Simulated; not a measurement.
## CrGe2N4 monolayer in a perpendicular field

Aim: how the CrGe2N4 monolayer screens a field along its normal, and what the field does to its bands. A positive field points along +c.

Program: an electronic-structure code. Level of theory: plane-wave DFT, PBE+U-D3(BJ), built-in PAW. Results are calculated unless marked as measured.

## 1. Starting point

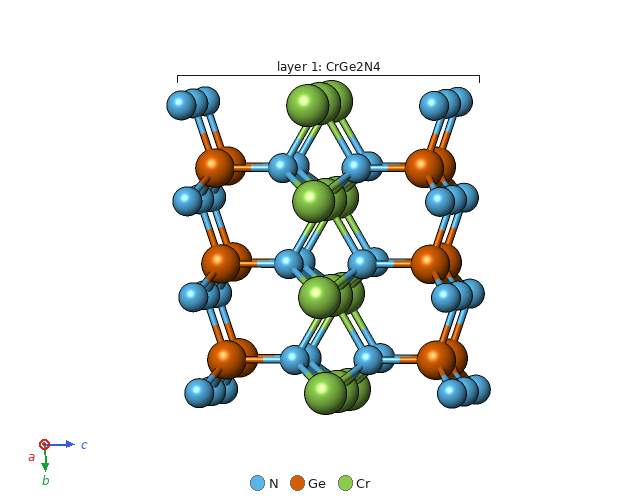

The starting structure, seen from the side, with the c axis across the page (nitrogen blue, germanium orange, chromium green). 2×3×1 cells are drawn. Bonds to atoms that aren't drawn are left out. Some periodic images of atoms are drawn too.

The cell holds 7 atoms: 4 N, 2 Ge and 1 Cr. Cell: a = 3.020 Å, b = 3.020 Å, c = 44.756 Å, α = 90.0°, β = 90.0°, γ = 120.0°. Vacuum lies along c.

Structure file:

```xyz
7
Lattice="3.0200 0.0000 0.0000 -1.5100 2.6154 0.0000 0.0000 0.0000 44.7555" Properties=species:S:1:pos:R:3
N     0.0000    0.0000   18.9500
Ge    0.0000    1.7436   19.5378
N     0.0000    1.7436   21.3778
Cr    0.0000    0.0000   22.3778
N     0.0000    1.7436   23.3778
Ge    0.0000    1.7436   25.2178
N     0.0000    0.0000   25.8055
```

## 2. Relaxing the slab

The starting cell is a guess, so the in-plane lattice and the atoms are relaxed first, with the slab cut off from its images along the normal.

The input, input.yaml:

```yaml
crystal:
  lattice:
    - [3.02, 0.0, 0.0]
    - [-1.51, 2.6153967194, 0.0]
    - [0.0, 0.0, 44.7555282501]
  atoms:
    - { symbol: "N", position: [0.0, 0.0, 0.4234113805] }
    - { symbol: Ge, position: [0.3333333333, 0.6666666667, 0.4365441519] }
    - { symbol: "N", position: [0.3333333333, 0.6666666667, 0.4776563915] }
    - { symbol: Cr, position: [0.0, 0.0, 0.5], spin: 1.0 }
    - { symbol: "N", position: [0.3333333333, 0.6666666667, 0.5223436085] }
    - { symbol: Ge, position: [0.3333333333, 0.6666666667, 0.5634558481] }
    - { symbol: "N", position: [0.0, 0.0, 0.5765886195] }
  periodic: [true, true, false]
magnetization:
  spin_polarized: true
kpoints:
  mp_grid: { grid: [12, 12, 1] }
hamiltonian:
  xc: pbe
  dispersion: d3bj
  hubbard: { sites: [{ species: Cr, l: d, u_eff: 4.0 }] }
scf:
  occupations: { method: fermi_dirac, width: 0.05 }
  convergence: { dr2_threshold: 1.0e-09 }
relax:
  f_tol: 0.004
  max_steps: 90
  cell: {}
output:
  write_potential: true
  write_density: true
  volumetric_format: npy
```

Run with:

```
dft run input.yaml --threads 4 --pin off --max-ram 6144MiB --backend cpu --events-out ev --progress --plain --runs-dir out
```

Numbers of over 12 decimals in the logs are rounded to 6 here.

What it wrote:

```text
Warning: relax.cell: scf.convergence.dr2_threshold = 1e-9 eV is looser than the 2.46384455509e-10 eV advised for a relaxation that steers and ends on the stress (1e-10 eV for each atom of the cell: 7, times the square of relax.cell.stress_2d_tol = 0.05 N/m over 16.9 Å (the atoms' height at the walk's start and 5 Å past either face), 2.966e-2 GPa, over a crystal's default 0.05). What an SCF threshold leaves in a stress goes as its square root, and in the free energy as the threshold itself, and one threshold admits the most on a small cell: [figures from the program's tests cut] Set scf.convergence.dr2_threshold to 2.46384455509e-10 eV or tighter. [rest of the remark cut]
N: projections on atomic orbitals take those of the free atom [He] 2s2 2p3, of charge +0.00 (hamiltonian.pseudopotentials.projection_atoms); the dataset's partial waves leave at most 9.3e-9 of an orbital's norm unspanned inside its sphere
Ge: projections on atomic orbitals take those of the free atom [Ar] 3d10 4s2 4p2, of charge +0.00 (hamiltonian.pseudopotentials.projection_atoms); the dataset's partial waves leave at most 1.2e-6 of an orbital's norm unspanned inside its sphere
Cr: projections on atomic orbitals take those of the free atom [Ne] 3s2 3p6 3d5 4s1, of charge +0.00 (hamiltonian.pseudopotentials.projection_atoms); the dataset's partial waves leave at most 7.0e-7 of an orbital's norm unspanned inside its sphere
Engine: dft, x86_64-unknown-linux-gnu
Pseudopotentials: kind: paw
Pseudopotential: N, paw, valence charge 5, recommended cutoff 420 eV (normal), N.paw
Pseudopotential: Ge, paw, valence charge 14, recommended cutoff 420 eV (normal), Ge.paw
Pseudopotential: Cr, paw, valence charge 14, recommended cutoff 420 eV (normal), Cr.paw
Functional definition: PBE
  parameter kappa = 0.804
  parameter beta = 0.066725
  exchange = pbe_x(kappa = kappa, mu = beta*pi^2/3)
  correlation = pbe_c(beta = beta)
Crystal: 7 atoms, lattice volume = 353.501 Å³
Basis set: ecut = 420 eV, 6785 PW (Γ), exchange–correlation on 48×48×600 points (8 copies of the dense FFT grid, shifted against one another)
Bands: 39, of which v1, the nominal top of the filled ones, is band 31 counted from 1 (30 counted from 0)
Symmetry: 12 space group operations
Space group: P-6m2 (ITA 187), of the structure as read, at distance tolerance 7.1e-5 Å
Magnetic group: BNS 187.209 (UNI 1439), of the structure as read, at distance tolerance 7.1e-5 Å
k-points: 19 of 144 (time reversal used)
Non-local potential: N, projectors of the file, l = 0: 2, l = 1: 2, l = 2: 1
Non-local potential: Ge, projectors of the file, l = 0: 2, l = 1: 2, l = 2: 3, l = 3: 1
Non-local potential: Cr, projectors of the file, l = 0: 3, l = 1: 2, l = 2: 3, l = 3: 1
PAW form: soft (Blöchl's): semilocal exchange-correlation on the pseudo side does not see the compensation charge
PAW one-centre angular grid: N, 110 points (default); XC on 64 Gauss nodes
PAW one-centre angular grid: Ge, 590 points (default); XC on 64 Gauss nodes
PAW one-centre angular grid: Cr, 590 points (default); XC on 64 Gauss nodes
Initial density: superposition of atomic densities (neutral atoms: chi_scale 0, normalization atom)
Starting moments: Σ|m| = 1 μB on 1 of 7 sites
Initial wavefunctions: pseudopotential atomic-orbital guess
Functional: x = pbe(κ = 0.804, μ = 0.219515), c = pbe(β = 0.066725)
SCF iter   1: F=—  HF=-13512.579623 eV  |F-HF|=—  |Δ(HF+E_count)|=         —  Δρ=6.77e-2 (↑6.77e-2 ↓6.02e-2)  dr2=6.66e1  dr2_m=1.60e-1  M=0.455 μB ∫|m|=0.639 μB  β_m=0.30  ethr=3.10e-3  ⟨swp⟩=14.6  Hψ=10157  notcnv=0
preconditioner: auto → none  [metal: Δε(μ)=0.043 eV  Ē_g=18.390 eV  σ=0.050 eV  W_gap=0.21  n_scr=28 (ndim 8)  ℏωp=14.5 eV  f_vac=0.767  D(μ)=2.31/eV (n_scr^D=14)  sad-step TF]
SCF iter   2: F=—  HF=-13501.176870 eV  |F-HF|=—  |Δ(HF+E_count)|=    1.14e1  Δρ=2.26e-2 (↑2.26e-2 ↓1.69e-2)  dr2=4.28e0  dr2_m=2.29e-1  M=0.850 μB ∫|m|=1.338 μB  β_m=1.00  ethr=3.10e-3  ⟨swp⟩=5.2  Hψ=4348  notcnv=0  defer=57
SCF iter   3: F=—  HF=-13500.422769 eV  |F-HF|=—  |Δ(HF+E_count)|=   7.54e-1  Δρ=1.28e-2 (↑1.06e-2 ↓1.28e-2)  dr2=1.71e0  dr2_m=3.19e-2  M=1.054 μB ∫|m|=1.503 μB  β_m=1.00  ethr=3.10e-3  ⟨swp⟩=3.8  Hψ=3828  notcnv=0  defer=66
SCF iter   4: F=—  HF=-13500.382992 eV  |F-HF|=—  |Δ(HF+E_count)|=   3.98e-2  Δρ=9.45e-3 (↑9.45e-3 ↓6.30e-3)  dr2=3.27e-1  dr2_m=4.82e-2  M=1.210 μB ∫|m|=1.736 μB  β_m=1.00  ethr=2.77e-3  ⟨swp⟩=2.4  Hψ=2244  notcnv=0  defer=70
SCF iter   5: F=—  HF=-13500.494626 eV  |F-HF|=—  |Δ(HF+E_count)|=   1.12e-1  Δρ=4.68e-3 (↑1.96e-3 ↓4.68e-3)  dr2=9.86e-2  dr2_m=1.78e-2  M=1.364 μB ∫|m|=1.886 μB  β_m=1.00  ethr=5.27e-4  ⟨swp⟩=3.1  Hψ=3440  notcnv=0  defer=70
SCF iter   6: F=—  HF=-13500.587603 eV  |F-HF|=—  |Δ(HF+E_count)|=   9.30e-2  Δρ=4.35e-3 (↑4.35e-3 ↓3.81e-3)  dr2=6.78e-3  dr2_m=5.25e-2  M=1.585 μB ∫|m|=2.120 μB  β_m=1.00  ethr=1.59e-4  ⟨swp⟩=3.2  Hψ=2713  notcnv=0  defer=71
SCF iter   7: F=—  HF=-13500.696523 eV  |F-HF|=—  |Δ(HF+E_count)|=   1.09e-1  Δρ=6.87e-3 (↑6.87e-3 ↓4.76e-3)  dr2=1.83e-2  dr2_m=1.09e-1  M=1.904 μB ∫|m|=2.446 μB  β_m=1.00  ethr=1.09e-5  ⟨swp⟩=3.4  Hψ=3499  notcnv=0  defer=68
SCF iter   8: F=—  HF=-13500.832084 eV  |F-HF|=—  |Δ(HF+E_count)|=   1.36e-1  Δρ=3.94e-3 (↑3.94e-3 ↓2.10e-3)  dr2=1.39e-2  dr2_m=2.84e-2  M=2.000 μB ∫|m|=2.650 μB  β_m=1.00  ethr=1.09e-5  ⟨swp⟩=2.9  Hψ=3243  notcnv=0  defer=70
SCF iter   9: F=—  HF=-13500.943589 eV  |F-HF|=—  |Δ(HF+E_count)|=   1.12e-1  Δρ=1.28e-3 (↑1.22e-3 ↓1.28e-3)  dr2=2.00e-3  dr2_m=4.50e-3  M=2.000 μB ∫|m|=2.761 μB  β_m=0.30  ethr=1.09e-5  ⟨swp⟩=2.8  Hψ=3300  notcnv=0  defer=70
Mixer restart at iter 9: flushing history
spin-set hold released at iteration 9 (site moments contracting): the magnetisation degrees of freedom join the quasi-Newton model from the next iteration; the mixer history was flushed
SCF iter  10: F=—  HF=-13501.028241 eV  |F-HF|=—  |Δ(HF+E_count)|=   8.47e-2  Δρ=2.02e-3 (↑2.02e-3 ↓1.51e-3)  dr2=1.55e-3  dr2_m=9.94e-3  M=2.000 μB ∫|m|=2.837 μB  β_m=0.58  ethr=3.22e-6  ⟨swp⟩=3.2  Hψ=3336  notcnv=0  defer=70
SCF iter  11: F=—  HF=-13501.174682 eV  |F-HF|=—  |Δ(HF+E_count)|=   1.46e-1  Δρ=4.08e-3 (↑2.54e-3 ↓4.08e-3)  dr2=1.64e-1  dr2_m=2.50e-3  M=2.000 μB ∫|m|=3.052 μB  β_m=0.50  ethr=2.50e-6  ⟨swp⟩=4.3  Hψ=4032  notcnv=0  defer=70
Mixer restart at iter 11: flushing history
SCF iter  12: F=—  HF=-13500.857568 eV  |F-HF|=—  |Δ(HF+E_count)|=         —  Δρ=4.00e-3 (↑4.00e-3 ↓2.53e-3)  dr2=8.53e-3  dr2_m=3.44e-2  M=2.000 μB ∫|m|=3.271 μB  β_m=1.00  ethr=2.50e-6  ⟨swp⟩=4.6  Hψ=4346  notcnv=0  defer=73
[...]
SCF iter  11: F=—  HF=-13501.646311 eV  |F-HF|=—  |Δ(HF+E_count)|=   2.44e-1  Δρ=2.62e-3 (↑2.44e-3 ↓2.62e-3)  dr2=4.97e-3  dr2_m=2.03e-2  M=2.000 μB ∫|m|=3.410 μB  β_m=0.58  ethr=4.12e-6  ⟨swp⟩=4.7  Hψ=4814  notcnv=0  defer=79
SCF iter  12: F=—  HF=-13501.688769 eV  |F-HF|=—  |Δ(HF+E_count)|=   4.25e-2  Δρ=2.44e-3 (↑1.78e-3 ↓2.44e-3)  dr2=1.44e-1  dr2_m=2.15e-3  M=2.000 μB ∫|m|=3.610 μB  β_m=0.40  ethr=4.12e-6  ⟨swp⟩=4.5  Hψ=4217  notcnv=0  defer=79  recentre
SCF iter  13: F=—  HF=-13501.667839 eV  |F-HF|=—  |Δ(HF+E_count)|=   2.09e-2  Δρ=5.14e-4 (↑4.82e-4 ↓5.14e-4)  dr2=1.01e-3  dr2_m=6.10e-4  M=2.000 μB ∫|m|=3.641 μB  β_m=0.49  ethr=4.12e-6  ⟨swp⟩=4.0  Hψ=4117  notcnv=0  defer=75
SCF iter  14: F=—  HF=-13501.669025 eV  |F-HF|=—  |Δ(HF+E_count)|=   1.19e-3  Δρ=3.26e-4 (↑3.26e-4 ↓2.50e-4)  dr2=9.75e-5  dr2_m=2.53e-4  M=2.000 μB ∫|m|=3.688 μB  β_m=0.70  ethr=1.63e-6  ⟨swp⟩=3.1  Hψ=3021  notcnv=0  defer=75
SCF iter  15: F=—  HF=-13501.669905 eV  |F-HF|=—  |Δ(HF+E_count)|=   8.80e-4  Δρ=2.43e-4 (↑2.43e-4 ↓1.14e-4)  dr2=3.94e-4  dr2_m=4.08e-5  M=2.000 μB ∫|m|=3.723 μB  β_m=0.65  ethr=1.57e-7  ⟨swp⟩=3.7  Hψ=3429  notcnv=0  defer=75
SCF iter  16: F=—  HF=-13501.669940 eV  |F-HF|=—  |Δ(HF+E_count)|=   3.46e-5  Δρ=5.63e-5 (↑5.34e-5 ↓5.63e-5)  dr2=6.20e-5  dr2_m=3.44e-6  M=2.000 μB ∫|m|=3.741 μB  β_m=0.58  ethr=1.57e-7  ⟨swp⟩=3.2  Hψ=3093  notcnv=0  defer=75
SCF iter  17: F=—  HF=-13501.669935 eV  |F-HF|=—  |Δ(HF+E_count)|=   4.39e-6  Δρ=2.01e-5 (↑1.92e-5 ↓2.01e-5)  dr2=2.36e-6  dr2_m=7.62e-7  M=2.000 μB ∫|m|=3.741 μB  β_m=0.68  ethr=1.00e-7  ⟨swp⟩=2.9  Hψ=2455  notcnv=0  defer=75
SCF iter  18: F=—  HF=-13501.669936 eV  |F-HF|=—  |Δ(HF+E_count)|=   9.58e-7  Δρ=9.52e-6 (↑9.52e-6 ↓6.19e-6)  dr2=5.06e-7  dr2_m=1.36e-7  M=2.000 μB ∫|m|=3.740 μB  β_m=0.76  ethr=3.81e-9  ⟨swp⟩=3.5  Hψ=3071  notcnv=0  defer=75
SCF iter  19: F=—  HF=-13501.669936 eV  |F-HF|=—  |Δ(HF+E_count)|=   9.77e-8  Δρ=4.55e-6 (↑4.55e-6 ↓3.10e-6)  dr2=2.32e-7  dr2_m=1.10e-8  M=2.000 μB ∫|m|=3.740 μB  β_m=0.63  ethr=8.16e-10  ⟨swp⟩=2.8  Hψ=2826  notcnv=0  defer=75
SCF iter  20: F=—  HF=-13501.669936 eV  |F-HF|=—  |Δ(HF+E_count)|=   3.84e-8  Δρ=8.63e-7 (↑6.85e-7 ↓8.63e-7)  dr2=1.78e-8  dr2_m=5.81e-10  M=2.000 μB ∫|m|=3.739 μB  β_m=0.55  ethr=3.74e-10  ⟨swp⟩=3.6  Hψ=3044  notcnv=0  defer=75
SCF iter  21: F=—  HF=-13501.669936 eV  |F-HF|=—  |Δ(HF+E_count)|=   6.74e-9  Δρ=1.60e-6 (↑1.60e-6 ↓1.13e-6)  dr2=5.38e-8  dr2_m=4.52e-10  M=2.000 μB ∫|m|=3.739 μB  β_m=0.55  ethr=2.86e-11  ⟨swp⟩=3.3  Hψ=3079  notcnv=0  defer=75
SCF iter  22: F=—  HF=-13501.669936 eV  |F-HF|=—  |Δ(HF+E_count)|=   8.14e-9  Δρ=3.88e-7 (↑3.88e-7 ↓2.43e-7)  dr2=1.24e-9  dr2_m=1.66e-10  M=2.000 μB ∫|m|=3.739 μB  β_m=0.54  ethr=2.86e-11  ⟨swp⟩=2.8  Hψ=2380  notcnv=0  defer=75
iter 23 met the thresholds in force, and the SCF goes on: an eigenvalue changes by 0.14 meV, over its tolerance of 0.06 meV (output.eigenvalues, Limitations)
SCF iter  23: F=-13501.669936 eV  HF=-13501.669936 eV  |F-HF|=3.62e-10  |Δ(HF+E_count)|=  1.76e-10  Δρ=1.73e-7 (↑1.73e-7 ↓5.75e-8)  dr2=2.23e-10  dr2_m=2.51e-11  M=2.000 μB ∫|m|=3.739 μB  β_m=0.52  ethr=1.61e-12  ⟨swp⟩=3.1  Hψ=3370  notcnv=0
SCF iter  24: F=-13501.669936 eV  HF=-13501.669936 eV  |F-HF|=5.22e-10  |Δ(HF+E_count)|=  3.40e-10  Δρ=3.86e-8 (↑3.03e-8 ↓3.86e-8)  dr2=5.14e-12  dr2_m=2.98e-12  M=2.000 μB ∫|m|=3.739 μB  ethr=1.00e-12  ⟨swp⟩=1.6  Hψ=3598  notcnv=0
SCF 1 converged in 24 iterations: F = -13501.669936 eV  dr2 = 5.14e-12
a single-point calculation of the run's input, under the relaxation's own `scf.mixing.negative_modes` where the relaxation goes by `scf.lower_state_search: light` itself or types `scf.max_iter`, was made at the relaxed geometry, from the atoms, in 24 SCF iterations in all. It converged -0.0 meV from the relaxation's final energy, with moments (-0.03, 0.00, -0.33, 2.37, -0.33, 0.00, -0.03 Bohr magnetons, atom by atom), which does not count as lower, and the relaxation's result stands. No further magnetic order was relaxed to its end, and one can end lower (see `relax.adjacent_minimum`).
SCF converged after 5 iterations
Magnetization: 2.0000 μB (32.0000 up, 30.0000 down)
Absolute magnetization: 3.7388 μB (∫|ρ↑−ρ↓|, with the PAW one-centre terms)
Spin contamination: 0.4200 ħ² per cell (⟨S²⟩ above its minimum at these occupations)
Per-site moments (μB) at R_I (Å): [(-0.028745, 0.764524), (0.00262079, 0.764524), (-0.330625, 0.773300), (2.365579, 0.857212), (-0.330625, 0.773300), (0.00262079, 0.764524), (-0.028745, 0.764524)]
Free energy (F): -13501.669936 eV
Harris-Foulkes:  -13501.669936 eV  (|F-HF|=6.73e-11)
Internal energy: -13501.660526 eV  (E = F + TS)
E sigma→0 (E₀):  -13501.665231 eV
Entropy (-TS):   -0.009411 eV (-1.344 meV/atom)
Fermi energy:    -6.092293 eV
--- Per-component energies (eV) ---
  E_band       = -1501.701830
  E_kinetic    = 1083.477663
  E_local      = -370003.301664  (includes V_loc(G=0)·N_el)
  E_nonlocal   = 1109.519166
  E_hartree    = 183937.446624
  E_xc         = -528.859721
  E_vxc        = -610.179658  (∫ρ·V_xc dr)
  E_hubbard    = 2.944628  (on-site DFT+U / exact-exchange correction)
  E_vhub       = -3.100879  (the Hubbard potential's part of the band-sum identity)
  E_paw        = -5751.213507  (= ΣΔE_a)
  E_vpaw       = -953.007543  (= ΣTr[D̂ρ^β])
  E_aug_tail   = 0.001112  (compensation charges beyond the density's cutoff)
  E_ewald      = 176649.754236
  E_disp       = -1.429062  (pairwise vdW)
  E_smearing   = -0.009411  (= −TS)
  E_closure    = -0.000000  (closes the sum)
  Σ components = -13501.669936   (vs F -13501.669936, Δ=0.00e0)
--- Forces (eV/Å), atoms counted from 1 ---
  atom   1  N     -0.00000000    -0.00000000    -0.00239888
  atom   2  Ge     0.00000000     0.00000000     0.00037927
  atom   3  N     -0.00000000    -0.00000000     0.00338710
  atom   4  Cr    -0.00000000    -0.00000000     0.00000000
  atom   5  N     -0.00000000    -0.00000000    -0.00338710
  atom   6  Ge     0.00000000     0.00000000    -0.00037927
  atom   7  N     -0.00000000    -0.00000000     0.00239888
  max |Σ_I F_I| component: 1.98e-15 eV/Å
--- 2D stress c σ (N/m, compression-positive) ---
       -0.020494       0.000000      -0.000000
        0.000000      -0.020494      -0.000000
       -0.000000      -0.000000      -0.000000
  P = ½ c Tr σ = -0.0205 N/m
--- Band table (eV; the first three rows and the last of 38) ---
  k-point 0 ↑: bands = [... 27 lower, -8.0559, -8.0559, -7.5677, -6.9885, -4.3479, -4.3479, -4.1932, -4.1932, ... 4 higher]
  k-point 1 ↑: bands = [... 27 lower, -8.1915, -8.1506, -7.5773, -6.8438, -4.6670, -4.4578, -4.4228, -4.0945, ... 4 higher]
  k-point 2 ↑: bands = [... 27 lower, -8.3915, -8.3582, -7.8674, -6.8831, -5.1336, -4.7691, -4.6570, -3.8542, ... 4 higher]
  k-point 18 ↓: bands = [... 27 lower, -8.8108, -7.9074, -7.4818, -3.3978, -2.1976, -2.1102, -2.0197, -1.6088, ... 4 higher]
  the weakly bound empty levels are not read free of the cell's end (hubbard_term)
--- Relaxed structure (6 steps of the walk, 6 accepted, 1 SCFs on fresh bases) ---
  F+E_penalty+E_count = -13501.66993630 eV   max|allowed force component| = 3.387e-3 eV/Å   (the final SCF, on the basis selected at the relaxed cell)
  cell:  # Å, volume = 352.3611 Å³
    - [3.015125, 0, 0]
    - [-1.507563, 2.611175, 0]
    - [0, 0, 44.7555282501]
  atoms:
    - { symbol: N, position: [9.802225132920339e-18, -5.2899910533259937e-17, 0.418539] }
    - { symbol: Ge, position: [0.333333, 0.666667, 0.432754] }
    - { symbol: N, position: [0.333333, 0.666667, 0.474641] }
    - { symbol: Cr, position: [1.0573552618554972e-17, -5.135725556199066e-17, 0.5] }
    - { symbol: N, position: [0.333333, 0.666667, 0.525359] }
    - { symbol: Ge, position: [0.333333, 0.666667, 0.567246] }
    - { symbol: N, position: [1.1344880104189642e-17, -4.981460059072132e-17, 0.581461] }
```

Wall time 1.9 min (4 threads of Intel Xeon Platinum 8488C (Sapphire Rapids), shared host); peak memory 1.2 GiB.

Relaxation path:

| step | energy less that of the first step (eV) | largest force component (eV/Å) | volume (Å³) |
| --- | --- | --- | --- |
| 1 | 0.0000 | 2.3276 | 353.50 |
| 2 | -0.4720 | 0.5326 | 346.64 |
| 3 | -0.5050 | 0.1962 | 350.09 |
| 4 | -0.5041 | 0.3585 | 351.52 |
| 5 | -0.5083 | 0.0120 | 352.33 |
| 6 | -0.5083 | 0.0035 | 352.36 |
| 7* | -0.5075 | 0.0034 | 352.36 |
| 7* | -0.5075 | 0.0034 | 352.36 |

Relaxation steps marked * repeat the geometry before them on a plane-wave basis chosen anew for their cell, so energy and pressure can jump there.

The run keeps the 12 symmetry operations that it works with, so distortions that break them were not tested.

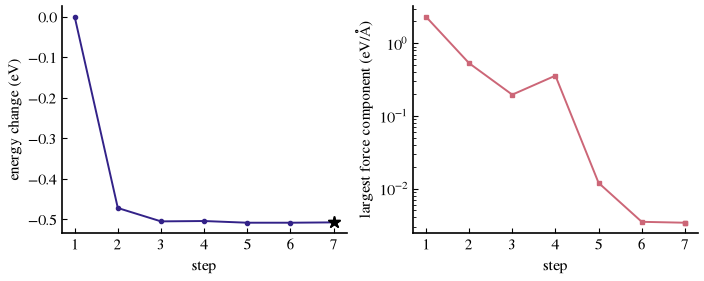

Energy and largest force along the relaxation. Stars mark steps on a basis chosen anew.

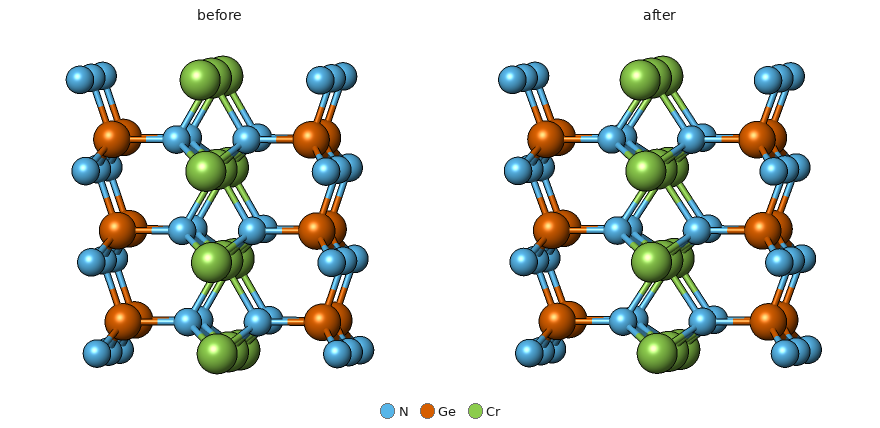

Before and after, at one scale. Bonds to atoms that aren't drawn are left out.

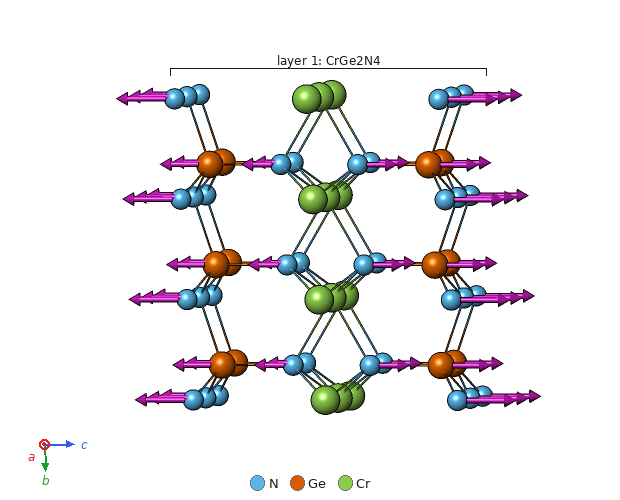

Displacements in the relaxation, exaggerated, measured against the changing cell; the longest in the cell stands for 0.22 Å. Bonds to atoms that aren't drawn are left out. 2×3×1 cells are drawn. Some periodic images of atoms are drawn too.

| cell as run | before | after | change |
| --- | --- | --- | --- |
| a (Å) | 3.020 | 3.015 | -0.2 % |
| b (Å) | 3.020 | 3.015 | -0.2 % |

The atoms that moved most (Å, along periodic axes as changes of fractional coordinates times the final cell, across vacuum about the mean position):

| atom | dx | dy | dz | length |
| --- | --- | --- | --- | --- |
| N1 | 0.000 | 0.000 | -0.218 | 0.218 |
| N7 | 0.000 | 0.000 | 0.218 | 0.218 |
| Ge2 | 0.000 | 0.000 | -0.170 | 0.170 |
| Ge6 | 0.000 | 0.000 | 0.170 | 0.170 |
| N5 | 0.000 | 0.000 | 0.135 | 0.135 |
| N3 | 0.000 | 0.000 | -0.135 | 0.135 |

Final coordinates:

```xyz
7
Lattice="3.0151 0.0000 0.0000 -1.5076 2.6112 0.0000 0.0000 0.0000 44.7555" Properties=species:S:1:pos:R:3
N     0.0000    0.0000   18.7320
Ge    0.0000    1.7408   19.3681
N     0.0000    1.7408   21.2428
Cr    0.0000    0.0000   22.3778
N     0.0000    1.7408   23.5127
Ge    0.0000    1.7408   25.3874
N     0.0000    0.0000   26.0236
```

Numbers from this step:

```
energy at zero smearing : -13501.6652 eV
total moment            : 2.000 μB
site moments            : -0.02874, 0.002621, -0.3306, 2.366, -0.3306, 0.002621, -0.02874 μB
```

(Part 1 of 3 ends here.)

[Logs are printed without paths, hosts, clocks, repeated set-up lines and the standing remarks that a program may print on its own settings, such as how far it seeks lower states.]

[Hosts, paths, dates, database ids (printed as entryN), source tags and the programs' standing remarks are cut or masked in the printed files.]

[Maps of the electrostatic potential energy from the program leave out the sawtooth potential of an applied field or a dipole correction, so their vacuum need not be flat; planar profiles and work functions include it.]
